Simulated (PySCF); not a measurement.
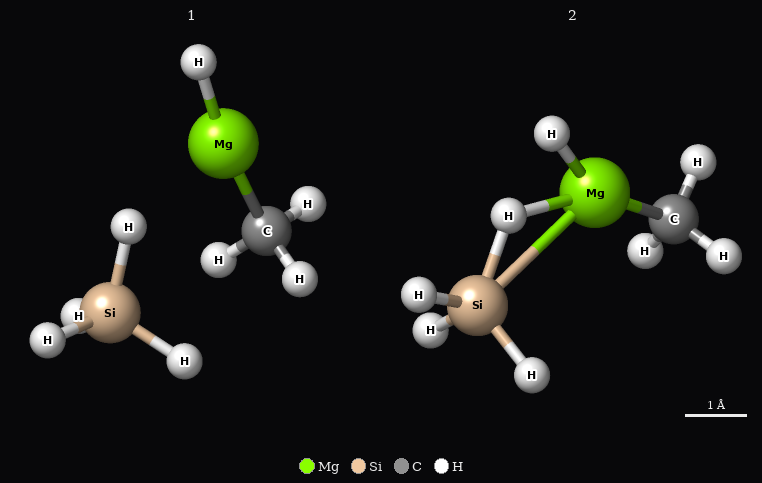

Two geometries of CH8MgSi (started from a transition state, displaced along its imaginary mode), drawn at one scale. One is the start of a relaxation, the other its converged end. The picture is a ball-and-stick view, seen from a free direction.

Level of theory: PySCF 2.14.0, RKS PBE0-D4/def2-TZVP, density fitting. 

Which geometry has the lower energy?

Answer. Structure 1 is the relaxed one. The atom that moves furthest after the best rigid fit is an H atom (1.28 Å). Largest moves by element: H 1.28 Å, Mg 0.84 Å, C 0.61 Å, Si 0.38 Å. Near-neighbour distances that change, for instance: Mg–Si 2.947 → 3.460 Å, H–Mg 1.915 → 2.366 Å, H–Si 1.574 → 1.498 Å, H–Si 1.514 → 1.481 Å. Bond angles that change, for instance: C–Mg–H 156.0° → 171.1°, H–Si–H 121.6° → 108.9°, H–Si–H 95.1° → 106.9°. After 31 geometry steps the energy has fallen by 84.9 kJ/mol.

A run of the PBE0-D4/def2-TZVP calculation behind this (11 atoms in its input) needed 4.7 min (wall time) on 4 threads of Arm Neoverse V1. The host was shared, so the time is rough.
